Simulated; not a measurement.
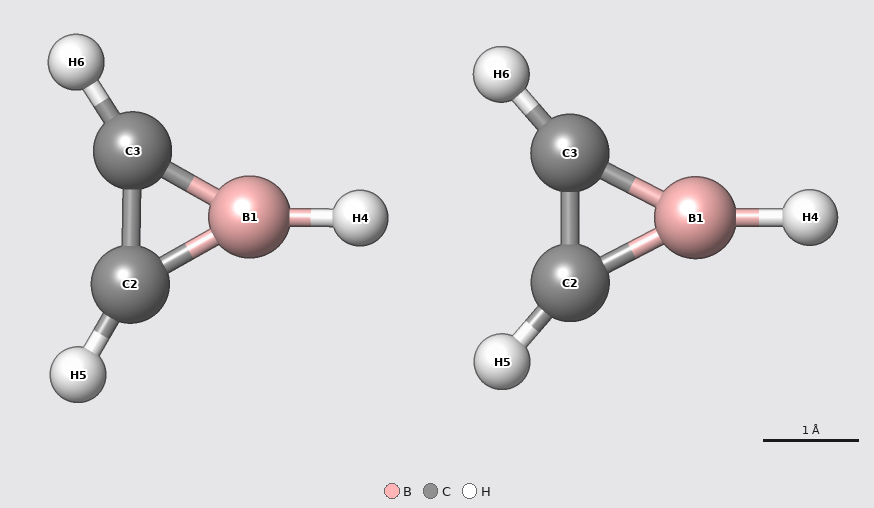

Two geometries of C$_{2}$H$_{3}$B, drawn at one scale. One is the start of a relaxation, the other its converged end. Style: ball-and-stick. Shown face on.

All numbers below come from RKS PBE-D4/def2-SVP. Settings: no spin polarisation; force threshold 0.02 eV/Å; at most 40 steps.

**Which of the two is the end point?**

The right one is the relaxed one. The run prepares the start of a later molecular dynamics calculation, from a guessed geometry. Over 4 geometry steps the energy falls by 0.297 eV. Largest force component: 2.4 eV/Å at the start, 0.012 eV/Å at the end. The atom that moves furthest after the best rigid fit is H5 (0.19 Å). Largest moves by element: H 0.19 Å, B 0.10 Å, C 0.04 Å. Some distances before and after: B1–C3 1.416 → 1.486 Å, B1–C2 1.442 → 1.486 Å, C2–C3 1.405 → 1.363 Å, B1–H4 1.165 → 1.202 Å. Bond angles that change, for instance: C3–C2–H5 150.9° → 139.1°, B1–C2–H5 149.4° → 158.2°, C2–C3–H6 146.6° → 139.1°.

Cost: the PBE-D4/def2-SVP relaxation behind this (6 atoms in its input) took 3.8 s of wall time on one thread (processor not recorded). The command was `dft run input.yaml --threads 1 --pin off --max-ram 2048MiB --backend cpu --events-out ev --progress --plain --runs-dir out`. The program was a development build.
